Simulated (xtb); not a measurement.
**One shape, several levels: doublet CH10GeN2Si+**

Aim: a comparison of 3 runs (GFN2-xTB, GFN0-xTB, GFN1-xTB) of doublet CH10GeN2Si+. 

The results are computed with xtb 6.7.1.

**1. Starting point**

CH10GeN2Si+ has 15 atoms, charge +1, and is taken as a doublet. As SMILES of the parent species, `CN[SiH2][NH][GeH3]`. Geometry: a GFN2-xTB relaxation, a rough one for these elements and not checked as a minimum. This is one conformer, not always the lowest. That shape belongs to the parent species and isn't relaxed for this state.

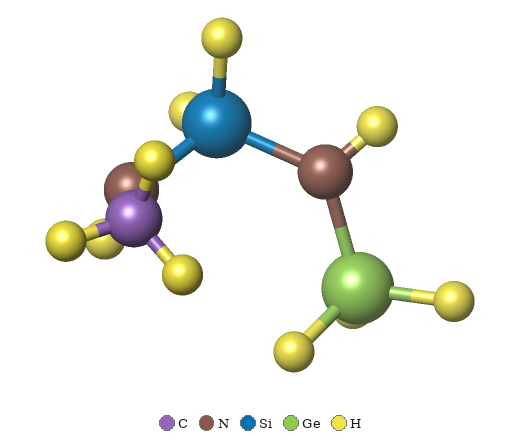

Viewed from a chosen angle; carbon purple, nitrogen brown, silicon blue, germanium green, hydrogen yellow.

**2. Energy and gradient at GFN2-xTB (run 1)**

Contents of struc.xyz:

```xyz
15

C     -1.102290    -1.817580     0.008340
N      0.296810    -1.534780     0.225620
Si     1.145450    -0.392520    -0.735500
N      0.402020     1.185330    -0.734920
Ge    -0.135410     2.126270     0.714420
H     -1.758030    -1.026560     0.395980
H     -1.278560    -1.906340    -1.061650
H     -1.374300    -2.759340     0.487980
H      0.523760    -1.559900     1.209230
H      1.070870    -0.827510    -2.130960
H      2.496580    -0.388760    -0.168310
H      0.619800     1.750360    -1.541000
H     -1.043340     1.256190     1.524470
H     -0.869120     3.331060     0.211530
H      1.005780     2.564100     1.594770
```

Launch:

```console
$ xtb --json --chrg 1 -u 1 --grad -P 1 -- struc.xyz > run.log 2> xtb.err
```

Log:

```text
* xtb version 6.7.1
[...]
          :  # basis functions                  42          :
[...]
          :  # electrons                        31          :
[...]
          :  Hamiltonian                  GFN2-xTB          :
[...]
          :  net charge                          1          :
          :  unpaired electrons                  1          :
[...]
   *** convergence criteria satisfied after 19 iterations ***
[...]
         ::                     SUMMARY                     ::
         :::::::::::::::::::::::::::::::::::::::::::::::::::::
         :: total energy             -16.301421276462 Eh    ::
         :: gradient norm              0.047871414990 Eh/a0 ::
         :: HOMO-LUMO gap              5.919597729338 eV    ::
         ::.................................................::
         :: SCC energy               -16.476086183776 Eh    ::
         :: -> isotropic ES            0.098211704847 Eh    ::
         :: -> anisotropic ES         -0.003833182934 Eh    ::
         :: -> anisotropic XC          0.007678277998 Eh    ::
         :: -> dispersion             -0.008607549942 Eh    ::
         :: repulsion energy           0.174664907314 Eh    ::
         :: add. restraining           0.000000000000 Eh    ::
         :: total charge               1.000000000723 e     ::
         :::::::::::::::::::::::::::::::::::::::::::::::::::::
[...]
        16        1.1466           -0.5732410             -15.5987 (HOMO)
        17                         -0.3556998              -9.6791 (LUMO)
[...]
     #   Z          covCN         q      C6AA      α(0)
     1   6 C        3.722    -0.061    21.789     6.666
     2   7 N        2.588    -0.223    25.895     7.558
     3  14 Si       3.620     0.539    96.869    18.888
     4   7 N        2.513    -0.310    28.034     7.863
     5  32 Ge       3.749     0.148   168.722    23.316
     6   1 H        0.923     0.109     1.708     2.044
     7   1 H        0.925     0.095     1.834     2.118
     8   1 H        0.924     0.116     1.647     2.007
     9   1 H        0.861     0.206     1.078     1.626
    10   1 H        0.918    -0.002     3.095     2.752
    11   1 H        0.918     0.008     2.920     2.673
    12   1 H        0.862     0.214     1.038     1.596
    13   1 H        0.939     0.031     2.564     2.504
    14   1 H        0.938     0.051     2.306     2.374
[...]
          | TOTAL ENERGY              -16.301421276462 Eh   |
          | GRADIENT NORM               0.047871414990 Eh/α |
          | HOMO-LUMO GAP               5.919597729338 eV   |
           -------------------------------------------------
[...]
```

Standard error:

```text
normal termination of xtb
```

Run time: 0.034 s. Hardware: 1 thread of Intel Xeon 6975P-C (Granite Rapids), shared host.

**3. Energy and forces at GFN0-xTB (run 2)**

Contents of input.inp:

```
$chrg 1
$spin 1
$end
```

Contents of geom.xyz:

```xyz
15

C     -1.10229    -1.81758     0.00834
N      0.29681    -1.53478     0.22562
Si     1.14545    -0.39252    -0.73550
N      0.40202     1.18533    -0.73492
Ge    -0.13541     2.12627     0.71442
H     -1.75803    -1.02656     0.39598
H     -1.27856    -1.90634    -1.06165
H     -1.37430    -2.75934     0.48798
H      0.52376    -1.55990     1.20923
H      1.07087    -0.82751    -2.13096
H      2.49658    -0.38876    -0.16831
H      0.61980     1.75036    -1.54100
H     -1.04334     1.25619     1.52447
H     -0.86912     3.33106     0.21153
H      1.00578     2.56410     1.59477
```

Launch:

```console
$ xtb --json --input input.inp --gfn 0 --grad --parallel 1 -- geom.xyz | tee xtb.out
```

Log:

```text
* xtb version 6.7.1
[...]
          :  # basis functions                  52          :
[...]
          :  # electrons                        31          :
[...]
 Zeroth order Hamiltonian       ...        0 min,  0.000 sec (  9.250%)
[...]
         ::                     SUMMARY                     ::
         :::::::::::::::::::::::::::::::::::::::::::::::::::::
         :: total energy             -15.749392147875 Eh    ::
         :: gradient norm              0.070809008221 Eh/a0 ::
         :: HOMO-LUMO gap              5.919905041993 eV    ::
         ::.................................................::
         :: H0 energy                -17.001721197941 Eh    ::
         :: repulsion energy           0.200453942862 Eh    ::
         :: electrostat energy         1.068498753772 Eh    ::
         :: -> Gsolv                   0.000000000000 Eh    ::
         ::    -> Gsasa                0.000000000000 Eh    ::
         ::    -> Gshift               0.000000000000 Eh    ::
         :: dispersion energy         -0.003953634827 Eh    ::
         :: short-range corr.         -0.012670011740 Eh    ::
         :: add. restraining           0.000000000000 Eh    ::
         :: total charge               1.000000000000 e     ::
         :::::::::::::::::::::::::::::::::::::::::::::::::::::
[...]
        16        1.0004           -0.4339440             -11.8082 (HOMO)
        17                         -0.2163915              -5.8883 (LUMO)
[...]
     #   Z          covCN         q      C6AA      α(0)
     1   6 C        3.722     0.073    21.773     6.742
     2   7 N        2.588    -0.929    47.192    10.284
     3  14 Si       3.620     0.811   127.792    20.937
     4   7 N        2.513    -1.095    55.929    11.194
     5  32 Ge       3.749     0.747   171.378    23.345
     6   1 H        0.923     0.136     1.492     1.910
     7   1 H        0.925     0.167     1.281     1.770
     8   1 H        0.924     0.168     1.278     1.768
     9   1 H        0.861     0.430     0.429     1.026
    10   1 H        0.918     0.031     2.570     2.507
    11   1 H        0.918     0.018     2.772     2.604
    12   1 H        0.862     0.461     0.382     0.969
    13   1 H        0.939    -0.015     3.338     2.856
    14   1 H        0.938     0.004     2.980     2.699
[...]
          | TOTAL ENERGY              -15.749392147875 Eh   |
          | GRADIENT NORM               0.070809008221 Eh/α |
          | HOMO-LUMO GAP               5.919905041993 eV   |
           -------------------------------------------------
[...]
```

Standard error:

```text
normal termination of xtb
```

Run time: 0.03 s. Hardware: 1 thread of Intel Xeon 6975P-C (Granite Rapids), shared host.

**4. Energy and gradient at GFN1-xTB (run 3)**

Contents of geom.xyz:

```xyz
15

C     -1.102290    -1.817580     0.008340
N      0.296810    -1.534780     0.225620
Si     1.145450    -0.392520    -0.735500
N      0.402020     1.185330    -0.734920
Ge    -0.135410     2.126270     0.714420
H     -1.758030    -1.026560     0.395980
H     -1.278560    -1.906340    -1.061650
H     -1.374300    -2.759340     0.487980
H      0.523760    -1.559900     1.209230
H      1.070870    -0.827510    -2.130960
H      2.496580    -0.388760    -0.168310
H      0.619800     1.750360    -1.541000
H     -1.043340     1.256190     1.524470
H     -0.869120     3.331060     0.211530
H      1.005780     2.564100     1.594770
```

Launch:

```console
$ xtb --gfn 1 --chrg 1 --uhf 1 --grad -P 1 -- geom.xyz > xtb.out
```

Log:

```text
* xtb version 6.7.1
[...]
          :  # basis functions                  52          :
[...]
          :  # electrons                        31          :
[...]
          :  Hamiltonian                  GFN1-xTB          :
[...]
          :  net charge                          1          :
          :  unpaired electrons                  1          :
[...]
   *** convergence criteria satisfied after 16 iterations ***
[...]
         ::                     SUMMARY                     ::
         :::::::::::::::::::::::::::::::::::::::::::::::::::::
         :: total energy             -16.982685593227 Eh    ::
         :: gradient norm              0.058360582074 Eh/a0 ::
         :: HOMO-LUMO gap              5.174449325963 eV    ::
         ::.................................................::
         :: SCC energy               -17.151563813883 Eh    ::
         :: -> electrostatic           0.118266577774 Eh    ::
         :: repulsion energy           0.174768720505 Eh    ::
         :: dispersion energy         -0.005890499849 Eh    ::
         :: halogen bond corr.         0.000000000000 Eh    ::
         :: add. restraining           0.000000000000 Eh    ::
         :: total charge               1.000000000000 e     ::
         :::::::::::::::::::::::::::::::::::::::::::::::::::::
[...]
        16        1.0498           -0.6020953             -16.3838 (HOMO)
        17                         -0.4119378             -11.2094 (LUMO)
[...]
     #   Z sym  total        # sym  WBO       # sym  WBO       # sym  WBO
 ---------------------------------------------------------------------------
     1   6 C    3.943 --     2 N    0.987     7 H    0.973     8 H    0.953
                             6 H    0.923
     2   7 N    3.305 --     3 Si   1.142     1 C    0.987     9 H    0.900
                             4 N    0.137
     3  14 Si   4.367 --     4 N    1.204     2 N    1.142    10 H    0.891
                            11 H    0.839     5 Ge   0.125
     4   7 N    3.329 --     3 Si   1.204     5 Ge   0.911    12 H    0.874
                             2 N    0.137
     5  32 Ge   3.771 --     4 N    0.911    13 H    0.889    14 H    0.887
                            15 H    0.832     3 Si   0.125
     6   1 H    0.991 --     1 C    0.923
     7   1 H    0.998 --     1 C    0.973
     8   1 H    0.991 --     1 C    0.953
[...]
          | TOTAL ENERGY              -16.982685593227 Eh   |
          | GRADIENT NORM               0.058360582074 Eh/α |
          | HOMO-LUMO GAP               5.174449325963 eV   |
           -------------------------------------------------
[...]
```

Standard error:

```text
normal termination of xtb
```

Wall time 0.038 s (1 thread of Intel Xeon 6975P-C (Granite Rapids), shared host).

**5. All runs side by side**

```csv
run,level,energy (Eh),HOMO energy (eV),LUMO energy (eV),dispersion energy (kJ/mol),wall time
1,GFN2-xTB,-16.301421,-15.60,-9.68,-22.60,0.034 s
2,GFN0-xTB,-15.749392,-11.81,-5.89,-10.38,0.03 s
3,GFN1-xTB,-16.982686,-16.38,-11.21,-15.47,0.038 s
```

**6. Outcome**

| quantity | value |
| --- | --- |
| run 3: total energy | -16.98269 Eh |
| run 3: HOMO energy (partly filled) | -16.38 eV |
| run 3: LUMO energy | -11.21 eV |
| run 3: dispersion energy | -15.47 kJ/mol |
| run 3: largest force on an atom | 1.702 eV/Å |

All runs together took 0.1 s, the longest 0.038 s.
